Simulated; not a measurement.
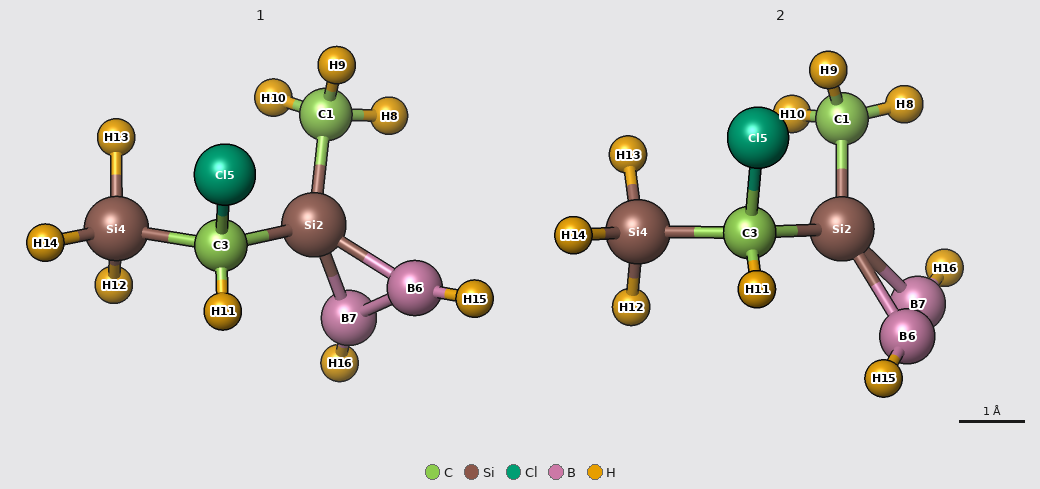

Two geometries of C2H9B2ClSi2, drawn at one scale. One is the start of a relaxation, the other its converged end. Style: ball-and-stick. Shown at a tilt.

All numbers below come from RKS r2SCAN-D4/STO-3G. (no spin polarisation; force threshold 0.02 eV/Å; at most 40 steps)

### Which geometry has the lower energy?

Structure 2 is the relaxed one. The run prepares the start of a later molecular dynamics calculation, from a guessed geometry. The energy falls by 222.5 kJ/mol in 23 accepted moves (24 points after the start). Largest force component: 4.1 eV/Å at the start, 0.011 eV/Å at the end. The line search rejected the trial step at point 13 of the run, counted from 0. H15 moves most after the best rigid fit: 2.12 Å. Largest moves by element: H 2.12 Å, B 0.88 Å, Cl 0.63 Å, C 0.26 Å, Si 0.15 Å. Some distances before and after: B6–B7 1.781 → 1.455 Å, Si2–B7 1.849 → 2.001 Å, C3–Cl5 1.792 → 1.879 Å, Si4–H13 1.525 → 1.444 Å. Among the angles between lasting bonds that change: Si2–B7–H16 150.1° → 112.5°, Si2–B6–H15 148.7° → 113.8°, C3–Si2–B7 115.2° → 142.7°. The run took 2.2 min on 1 thread of Arm Neoverse V2, with other jobs on the host, peak memory 0.15 GiB.

Limits of the set-up: STO-3G is a minimal basis, so the numbers are rough.
